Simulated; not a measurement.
Single-point calculation of WS$_{2}$

The run: single-point calculation of WS$_{2}$ (P-4m2, 3 atoms in the cell). Method and program: DFT, PBE, plane waves, PAW, no spin polarisation.

The structure was made by a generator, so it may or may not be a known phase. Figures and captions count atoms from 1; the log counts them from 0 in places.

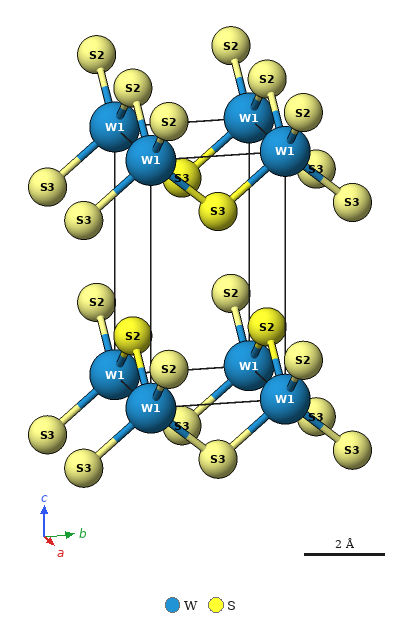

The structure as given in the input (ball-and-stick view of the cell of the calculation, seen slightly off an axis; neighbours outside the cell are drawn fainter; atoms are numbered from 1 in the order of the input). Near neighbours in the crystal (not all of them lie inside the picture): W has 4 S at 2.27 Å; S has 2 W at 2.27 Å.

**Summary**

| quantity | value |
| --- | --- |
| outcome | converged |
| space group (tolerance 0.01 Å) | P-4m2 (115) |
| electrons treated | 26 |
| free energy | −12189.3139 eV |
| Fermi energy | 6.485 eV |
| gap on the k-point mesh | none (metallic) |
| pressure | 0.08 GPa |
| largest force (length of the vector) | 0.004 eV/Å |
| hardware | 1 thread of Arm Neoverse V2, 24 GiB of memory available, shared host |
| wall time | 10 s |
| peak memory | 0.39 GiB |

**Remarks**

Settings chosen away from the usual ones: kpoints.mp_grid.grid set to [11, 11, 6] (from [14, 14, 8]). These settings are looser than, or depart from, a standard set-up, so the numbers are not reference values for this system. Spin–orbit coupling is left out, which matters for W.

**The input**
```yaml
crystal:
  lattice:
    - [3.5074830534, 0.0, 0.0]
    - [0.0, 3.5074830534, 0.0]
    - [0.0, 0.0, 6.4479102188]
  atoms:
    - { symbol: W, position: [0.0, 0.0, 0.0] }
    - { symbol: S, position: [0.5, 0.0, 0.2243369596] }
    - { symbol: S, position: [0.0, 0.5, 0.7756630404] }
basis:
  ecutwfc: 420
kpoints:
  mp_grid: { grid: [11, 11, 6] }
hamiltonian:
  xc: pbe
scf:
  occupations: { method: gaussian, width: 0.1 }
output:
  forces: true
  eigenvalues: true
  stress: true
```

Launched with:
```bash
dft run input.yaml --threads 1 --pin off --max-ram 2048MiB --backend cpu --events-out ev --progress --plain --runs-dir out
```

**Log**
```
Engine: dft, aarch64-unknown-linux-gnu
Pseudopotentials: kind: paw
Pseudopotential: W, paw, valence charge 14, recommended cutoff 420 eV (normal), W.paw
Pseudopotential: S, paw, valence charge 6, recommended cutoff 420 eV (normal), S.paw
Functional definition: PBE
  parameter kappa = 0.804
  parameter beta = 0.06672455060314922
  exchange = pbe_x(kappa = kappa, mu = beta*pi^2/3)
  correlation = pbe_c(beta = beta)
Crystal: 3 atoms, lattice volume = 79.325 Å³
Basis set: ecut = 420 eV, 1545 PW (Γ), exchange–correlation on 48×48×90 points (8 copies of the dense FFT grid, shifted against one another)
Bands: 17, of which v1, the nominal top of the filled ones, is band 13 counted from 1 (12 counted from 0)
Symmetry: 8 space group operations
Space group: P-4m2 (ITA 115), of the structure as read, at distance tolerance 4.3e-5 Å
k-points: 84 of 726 (time reversal used)
Non-local potential: W, projectors of the file, l = 0: 3, l = 1: 2, l = 2: 2, l = 3: 1
Non-local potential: S, projectors of the file, l = 0: 2, l = 1: 2, l = 2: 2
PAW form: soft (Blöchl's): semilocal exchange-correlation on the pseudo side does not see the compensation charge
PAW one-centre angular grid: W, 590 points (default); XC on 64 Gauss nodes
PAW one-centre angular grid: S, 110 points (default); XC on 64 Gauss nodes
Initial density: superposition of atomic densities (neutral atoms: chi_scale 0, normalization atom), corrected by the library's trained network
Initial wavefunctions: pseudopotential atomic-orbital guess
Functional: x = pbe(κ = 0.804, μ = 0.2195149727645171), c = pbe(β = 0.06672455060314922)
SCF iter   1: F=—  HF=-12189.315362 eV  |F-HF|=—  |Δ(HF+E_count)|=         —  Δρ=4.50e-3  dr2=1.48e-2  ethr=1.77e-3  ⟨swp⟩=5.4  Hψ=7874  notcnv=0
preconditioner: auto → LDOS  [metal: Δε(μ)=0.041 eV  Ē_g=7.698 eV  σ=0.100 eV  W_gap=0.23  n_scr=16 (ndim 8)  ℏωp=17.7 eV  f_vac=0.139  D(μ)=2.76/eV (n_scr^D=16)  β→1.0]
SCF iter   2: F=—  HF=-12189.313651 eV  |F-HF|=—  |Δ(HF+E_count)|=   1.71e-3  Δρ=8.54e-4  dr2=6.12e-4  ethr=5.70e-5  ⟨swp⟩=2.7  Hψ=3113  notcnv=0
SCF iter   3: F=—  HF=-12189.313792 eV  |F-HF|=—  |Δ(HF+E_count)|=   1.42e-4  Δρ=4.45e-4  dr2=1.36e-4  ethr=2.36e-6  ⟨swp⟩=2.9  Hψ=2524  notcnv=0
SCF iter   4: F=—  HF=-12189.313771 eV  |F-HF|=—  |Δ(HF+E_count)|=   2.17e-5  Δρ=1.22e-4  dr2=1.83e-5  ethr=5.22e-7  ⟨swp⟩=3.0  Hψ=2544  notcnv=0
SCF iter   5: F=—  HF=-12189.313948 eV  |F-HF|=—  |Δ(HF+E_count)|=   1.77e-4  Δρ=3.32e-5  dr2=9.39e-7  ethr=7.04e-8  ⟨swp⟩=2.0  Hψ=1985  notcnv=0
SCF iter   6: F=—  HF=-12189.313948 eV  |F-HF|=—  |Δ(HF+E_count)|=   4.81e-7  Δρ=1.20e-5  dr2=1.48e-7  ethr=3.85e-10  ⟨swp⟩=6.2  Hψ=7120  notcnv=0
SCF iter   7: F=-12189.313948 eV  HF=-12189.313948 eV  |F-HF|=7.86e-10  |Δ(HF+E_count)|=   3.54e-8  Δρ=2.89e-6  dr2=9.29e-9  ethr=3.85e-10  ⟨swp⟩=5.0  Hψ=5083  notcnv=0
SCF 1 converged in 7 iterations: F = -12189.313948 eV  dr2 = 9.29e-9
  greatest PAW one-centre occupation: 1.000 electrons in one spin orbital (limit 2), on the W atom at site 0 (counted from 0), in its partial waves of l = 0
```

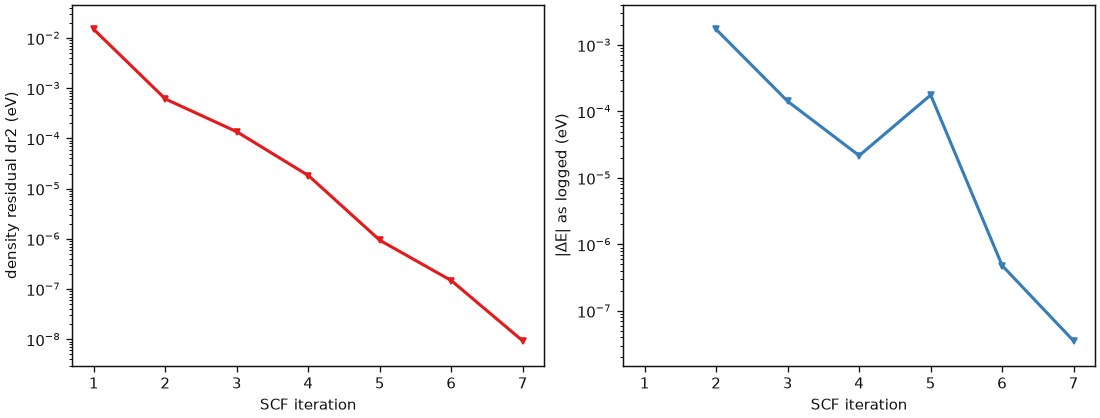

Convergence of the self-consistent field: density residual dr2 and size of the energy change against the SCF iteration. The residual falls at every step.

```
SCF converged after 7 iterations
Free energy (F): -12189.313948 eV
Harris-Foulkes:  -12189.313948 eV  (|F-HF|=7.86e-10)
Internal energy: -12189.299637 eV  (E = F + TS)
E sigma→0 (E₀):  -12189.306792 eV
Entropy (-TS):   -0.014312 eV (-4.771 meV/atom)
Fermi energy:    6.484787 eV
--- Per-component energies (eV) ---
  E_band       = -318.207121
  E_kinetic    = 661.728952
  E_local      = -2224.912074  (includes V_loc(G=0)·N_el)
  E_nonlocal   = 59.222692
  E_hartree    = 865.642911
  E_xc         = -458.484924
  E_vxc        = -409.980317  (∫ρ·V_xc dr)
  E_paw        = -9763.630518  (= ΣΔE_a)
  E_vpaw       = -135.556680  (= ΣTr[D̂ρ^β])
  E_aug_tail   = -0.000051  (compensation charges beyond the density's cutoff)
  E_ewald      = -1328.866625
  E_smearing   = -0.014312  (= −TS)
  E_closure    = 0.000000  (closes the sum)
  Σ components = -12189.313948   (vs F -12189.313948, Δ=0.00e0)
--- Forces (eV/Å), atoms counted from 1 ---
  atom   1  W      0.00000000    -0.00000000    -0.00000000
  atom   2  S      0.00000000    -0.00000000     0.00439326
  atom   3  S      0.00000000     0.00000000    -0.00439326
  max |Σ_I F_I| component: 5.60e-16 eV/Å
--- Stress (GPa, compression-positive) ---
        0.103370      -0.000000       0.000000
       -0.000000       0.103370      -0.000000
        0.000000      -0.000000       0.022653
  P = ⅓ Tr σ = 0.0765 GPa (0.765 kbar)
--- Band table (eV; the first three rows and the last of 84) ---
  k-point 0: bands = ["-68.0328", "-32.4121", "-32.4121", "-32.1627", "-7.8170", "-6.7867", "0.7375", "1.6070", "1.8922", "1.8922", "4.6875", "4.6875", "6.0123", "6.6474", "7.8692", "9.4554", "10.6241"]
  k-point 1: bands = ["-68.0328", "-32.4121", "-32.4121", "-32.1627", "-7.8010", "-6.8090", "0.7955", "1.5475", "1.8881", "1.8881", "4.7003", "4.7003", "6.0780", "6.6475", "7.7109", "9.6942", "10.5883"]
  k-point 2: bands = ["-68.0328", "-32.4121", "-32.4121", "-32.1627", "-7.7668", "-6.8556", "0.9529", "1.3873", "1.8800", "1.8800", "4.7261", "4.7261", "6.2294", "6.6478", "7.4388", "10.1490", "10.5181"]
  k-point 83: bands = ["-68.0288", "-32.4936", "-32.4935", "-32.1383", "-6.4778", "-6.4620", "0.6243", "0.9879", "2.4415", "3.2414", "3.2964", "3.3302", "5.9019", "5.9771", "7.6729", "7.7299", "7.9962"]
```
